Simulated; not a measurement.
# Work function of Pt(111) under I

PBE in the unnamed code; the work function is that of the covered face.

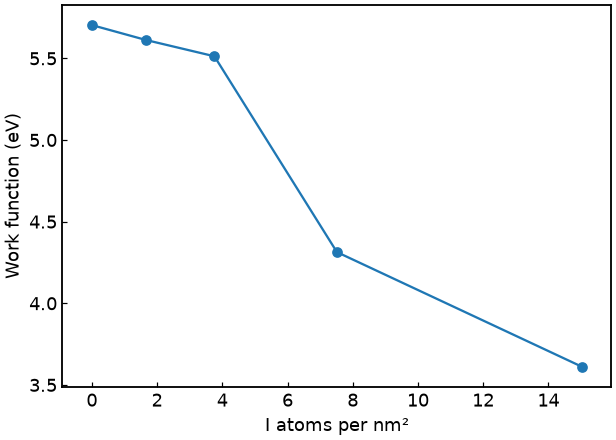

The clean face has 5.70 eV. With I the work function falls to 3.61 eV at 15.0 per nm², the densest layer that was run. I was placed on top of metal atoms in every run. Whether layers this dense form on the real surface, or with other sites, isn't tested.

```
I per nm²  work function (eV)
     0.00                5.70
     1.67                5.61
     3.76                5.51
     7.51                4.31
    15.03                3.61
```

Values given without a source come from calculations.

Measured cost of this study's runs, whether or not they are used above (unnamed code, PBE, cutoff 420 eV), all on 4 threads of Arm Neoverse V1, shared host:

| run | formula | atoms | k-mesh | wall time |
| --- | --- | --- | --- | --- |
| relaxation of atoms | Pt | 4 | 12×12×1 | 16 s |
| relaxation of atoms | Pt36I | 37 | 4×4×1 | 15 min |
| relaxation of atoms and DOS | Pt16I | 17 | 6×6×1 | 3.3 min |
| relaxation of atoms and DOS | Pt8I | 18 | 6×6×1 | 5.6 min |
| relaxation of atoms | Pt4I | 5 | 12×12×1 | 35 s |
